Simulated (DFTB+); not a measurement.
**Single-point calculation, with input and output: C₃H₈BGe (charge −1)**

C₃H₈BGe, charge −1, SMILES C=C(C)[BH][GeH2-], computed with GFN2-xTB, R-SCC, dispersion built in (DFTB+ 25.1).

The geometry comes from this level: GFN2-xTB.

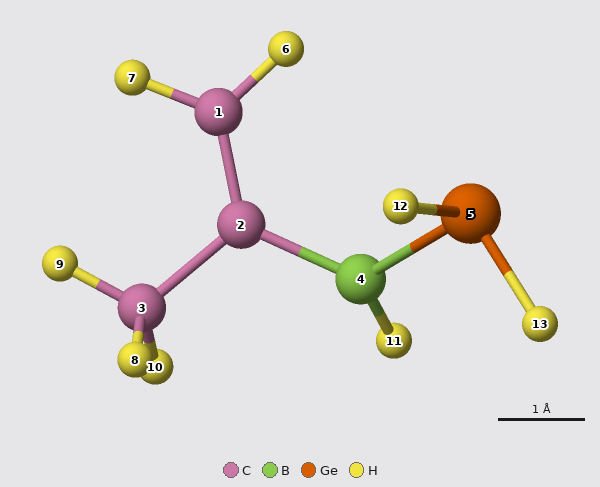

*The structure as given in the input (ball-and-stick view, seen at a tilt; atoms are numbered from 1 in the order of the input). Sticks mark near contacts.*

Bond lengths as drawn: B–C 1.55 Å, B–Ge 1.98 Å, B–H 1.20 Å, C–C 1.34 to 1.51 Å, C–H 1.08 to 1.09 Å and Ge–H 1.59 to 1.61 Å.

**Input (dftb_in.hsd)**
```
Geometry = GenFormat {
  <<< "start.gen"
}

Hamiltonian = xTB {
  Method = "GFN2-xTB"
  Charge = -1
  Filling = Fermi {
    Temperature [Kelvin] = 3000
  }
}

Options {
  WriteResultsTag = Yes
}

InputVersion = 25.1
```

**File start.gen**
```
13 C
C B Ge H
   1  1     -1.602240     -0.522300     -0.020780
   2  1     -0.283030     -0.440080     -0.236710
   3  1      0.545600     -1.698100     -0.087650
   4  2      0.501180      0.848550     -0.575740
   5  3      0.092870      2.567800      0.314270
   6  4     -2.238970      0.345480     -0.104430
   7  4     -2.103820     -1.446910      0.254050
   8  4      1.291330     -1.567950      0.700280
   9  4     -0.069110     -2.567820      0.162410
  10  4      1.084730     -1.910590     -1.014340
  11  4      1.085190      0.835850     -1.618670
  12  4      0.178630      2.245310      1.869270
  13  4      1.517630      3.310760      0.358040
```

Machine: 1 thread of Intel Xeon (Granite Rapids), 32 GiB of memory available, shared host.

Run as:
```bash
dftb+ > output.log
```

**What the program printed**
```
|  DFTB+ development version (commit: a23bfb2)

Reading input file 'dftb_in.hsd'
Parser version: 14

--------------------------------------------------------------------------------

Processed input in HSD format written to 'dftb_pin.hsd'

Starting initialization...
--------------------------------------------------------------------------------
WARNING!
-> Dipole printed for a charged system : origin dependent quantity
OpenMP threads:              1
Chosen random seed:          330010251
Current stacksize:           unlimited
Mode:                        Static calculation
Self consistent charges:     Yes
SCC-tolerance:                 0.100000E-04
Max. scc iterations:                    100
Shell resolved Hubbard:      Yes
Spin polarisation:           No
Nr. of up electrons:            14.000000
Nr. of down electrons:          14.000000
Periodic boundaries:         No
Electronic solver:           Relatively robust
Mixer:                       Broyden mixer
Mixing parameter:                  0.200000
Nr. of chrg. vec. in memory:            100
Max. SCC-cycles:                        100
tblite library version:      0.3.0
-> parametrization:          GFN2-xTB
-> repulsion:                Yes
-> dispersion:               Yes
-> halogen bonding:          No
-> electrostatics:           Yes
   -> isotropic:             Yes
   -> anisotropic:           Yes
   -> third-order:           Yes
Electronic temperature:              0.950045E-02 H      0.258520E+00 eV
Initial charges:             Set automatically (system chrg:  -0.100E+01)
Included shells:             C:  s, p
                             B:  s, p
                            Ge:  s, p, d
                             H:  s
Extra options:
                             Mulliken analysis

--------------------------------------------------------------------------------

***  Geometry step: 0

 iSCC Total electronic   Diff electronic      SCC error
    1   -0.13767261E+02    0.00000000E+00    0.13911621E+01
    2   -0.13943331E+02   -0.13767261E+02    0.96172538E+00
    3   -0.13950598E+02   -0.17607074E+00    0.82865824E+00
    4   -0.13810637E+02   -0.72663280E-02    0.10729554E+01
    5   -0.13951257E+02    0.13996076E+00    0.37195174E+00
    6   -0.13941928E+02   -0.14061980E+00    0.16922316E+00
    7   -0.13948730E+02    0.93282451E-02    0.93384119E-01
    8   -0.13948974E+02   -0.68010762E-02    0.57098578E-01
    9   -0.13949183E+02   -0.24445319E-03    0.23296540E-01
   10   -0.13949232E+02   -0.20932985E-03    0.12522482E-01
   11   -0.13949278E+02   -0.48912446E-04    0.93712225E-02
   12   -0.13949328E+02   -0.45460661E-04    0.29676347E-02
   13   -0.13949329E+02   -0.50090979E-04    0.19381429E-02
   14   -0.13949339E+02   -0.10065229E-05    0.15841043E-02
   15   -0.13949339E+02   -0.10596858E-04    0.35820668E-03
   16   -0.13949339E+02    0.67450649E-06    0.87301090E-04
   17   -0.13949339E+02   -0.26605317E-06    0.19863507E-04
   18   -0.13949339E+02   -0.28648379E-06    0.19515636E-04
   19   -0.13949339E+02    0.10901949E-06    0.49577605E-05

Total Energy:                      -13.7763882603 H         -374.8746 eV
Extrapolated to 0K:                -13.7790834694 H         -374.9479 eV
Total Mermin free energy:          -13.7817786784 H         -375.0213 eV
Force related energy:              -13.7817786784 H         -375.0213 eV

--------------------------------------------------------------------------------
--------------------------------------------------------------------------------
SCC                                    +       0.01 ( 86.4%)       0.02 ( 94.7%)
--------------------------------------------------------------------------------
Missing                                +       0.00 ( 13.6%)       0.00 (  5.3%)
Total                                  =       0.01 (100.0%)       0.02 (100.0%)
--------------------------------------------------------------------------------
```

**File detailed.out**
```
Fermi distribution function

Calculation with static geometry

********************************************************************************
 iSCC Total electronic   Diff electronic      SCC error
   19   -0.13949339E+02    0.10901949E-06    0.49577605E-05
********************************************************************************

 Total charge:    -1.00000000

 Atomic gross charges (e)
 Atom           Charge
    1      -0.12613681
    2      -0.09368893
    3      -0.07243488
    4       0.15665891
    5      -0.06859369
    6      -0.02793530
    7      -0.05039636
    8      -0.00002578
    9      -0.01045160
   10      -0.00410447
   11      -0.22052143
   12      -0.23359950
   13      -0.24877016

Nr. of electrons (up):     28.00000000
Atom populations (up)
 Atom       Population
    1       4.12613681
    2       4.09368893
    3       4.07243488
    4       2.84334109
    5       4.06859369
    6       1.02793530
    7       1.05039636
    8       1.00002578
    9       1.01045160
   10       1.00410447
   11       1.22052143
   12       1.23359950
   13       1.24877016

l-shell populations (up)
 Atom Sh.   l       Population
    1   1   0       1.05972005
    1   2   1       3.06641676
    2   1   0       1.14271217
    2   2   1       2.95097677
    3   1   0       1.03758794
    3   2   1       3.03484693
    4   1   0       0.96028879
    4   2   1       1.88305231
    5   1   0       1.69798191
    5   2   1       2.32656313
    5   3   2       0.04404865
    6   1   0       1.02793530
    7   1   0       1.05039636
    8   1   0       1.00002578
    9   1   0       1.01045160
   10   1   0       1.00410447
   11   1   0       1.22052143
   12   1   0       1.23359950
   13   1   0       1.24877016

Orbital populations (up)
 Atom Sh.   l   m       Population  Label
    1   1   0   0       1.05972005  s
    1   2   1  -1       0.94757326  p_y
    1   2   1   0       1.16555456  p_z
    1   2   1   1       0.95328894  p_x
    2   1   0   0       1.14271217  s
    2   2   1  -1       1.00990667  p_y
    2   2   1   0       0.97605796  p_z
    2   2   1   1       0.96501213  p_x
    3   1   0   0       1.03758794  s
    3   2   1  -1       1.01798652  p_y
    3   2   1   0       0.99843664  p_z
    3   2   1   1       1.01842377  p_x
    4   1   0   0       0.96028879  s
    4   2   1  -1       0.67464109  p_y
    4   2   1   0       0.74792658  p_z
    4   2   1   1       0.46048463  p_x
    5   1   0   0       1.69798191  s
    5   2   1  -1       0.79893310  p_y
    5   2   1   0       0.67988762  p_z
    5   2   1   1       0.84774240  p_x
    5   3   2  -2       0.05270553  d_xy
    5   3   2  -1      -0.00164864  d_yz
    5   3   2   0      -0.01582953  d_z2
    5   3   2   1      -0.01113766  d_xz
    5   3   2   2       0.01995896  d_x2-y2
    6   1   0   0       1.02793530  s
    7   1   0   0       1.05039636  s
    8   1   0   0       1.00002578  s
    9   1   0   0       1.01045160  s
   10   1   0   0       1.00410447  s
   11   1   0   0       1.22052143  s
   12   1   0   0       1.23359950  s
   13   1   0   0       1.24877016  s

Fermi level:                        -0.0790506279 H           -2.1511 eV
Band energy:                        -8.0711025362 H         -219.6259 eV
TS:                                  0.0053904181 H            0.1467 eV
Band free energy (E-TS):            -8.0764929543 H         -219.7726 eV
Extrapolated E(0K):                 -8.0737977452 H         -219.6992 eV
Input / Output electrons (q):     28.0000000000     28.0000000000

Energy H0:                         -14.0945236593 H         -383.5315 eV
Energy SCC:                          0.1451845555 H            3.9507 eV
Total Electronic energy:           -13.9493391038 H         -379.5808 eV
Repulsive energy:                    0.1832915551 H            4.9876 eV
Total energy:                      -13.7763882603 H         -374.8746 eV
Extrapolated to 0:                 -13.7790834694 H         -374.9479 eV
Total Mermin free energy:          -13.7817786784 H         -375.0213 eV
Force related energy:              -13.7817786784 H         -375.0213 eV

Non-constrained calculation

SCC converged

Warning: dipole moment is not defined absolutely!
Dipole moment:   -0.27281993   -3.40182360   -0.68368629 au
Dipole moment:   -0.69343915   -8.64657382   -1.73775735 Debye
```

**File band.out**
```
 KPT            1  SPIN            1  KWEIGHT    1.0000000000000000
     1    -12.2562  2.00000
     2    -11.3483  2.00000
     3     -9.9872  2.00000
     4     -9.3195  2.00000
     5     -9.2030  2.00000
     6     -9.1579  2.00000
     7     -8.5537  2.00000
     8     -7.6914  2.00000
     9     -7.3510  2.00000
    10     -6.2156  2.00000
    11     -5.7446  2.00000
    12     -5.2993  1.99999
    13     -4.7078  1.99990
    14     -3.0339  1.93632
    15     -1.2679  0.06358
    16      0.2146  0.00021
    17      2.3855  0.00000
    18      4.4075  0.00000
    19      6.8607  0.00000
    20      7.6476  0.00000
    21      8.1950  0.00000
    22      8.2907  0.00000
    23      8.9140  0.00000
    24      9.2922  0.00000
    25      9.4616  0.00000
    26      9.8142  0.00000
    27     12.7046  0.00000
    28     14.0335  0.00000
    29     14.4147  0.00000
    30     16.5300  0.00000
    31     21.4028  0.00000
    32     31.7054  0.00000
    33     35.8737  0.00000
```

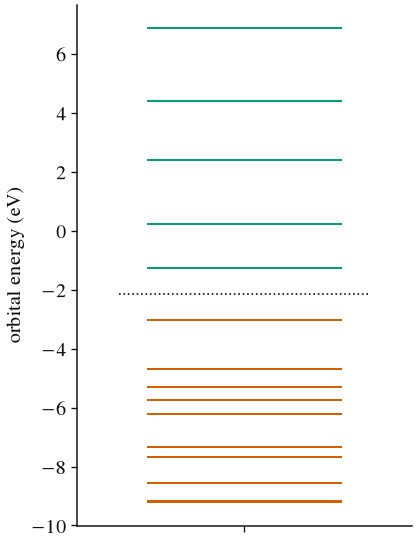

*Orbital energies near the frontier; the dotted line parts filled from empty levels, and levels within 0.02 eV of each other stand side by side.*

Highest filled −3.03 eV, lowest empty −1.27 eV, 1.76 eV apart.

**Key numbers**

```csv
quantity,value
outcome,converged
Mermin free energy,−13.781779 hartree
basis functions,33
HOMO,−3.03 eV
LUMO,−1.27 eV
peak memory,0.071 GiB
```

**Notes**

Settings chosen away from the usual ones: electronic_temperature. These settings are looser than, or depart from, a standard set-up, so the numbers are not reference values for this system.

Cost: the DFTB+ run behind this (13 atoms in its input) took 0.06 s of wall time on one thread of Intel Xeon 6975P-C (Granite Rapids). The machine was shared with other jobs.
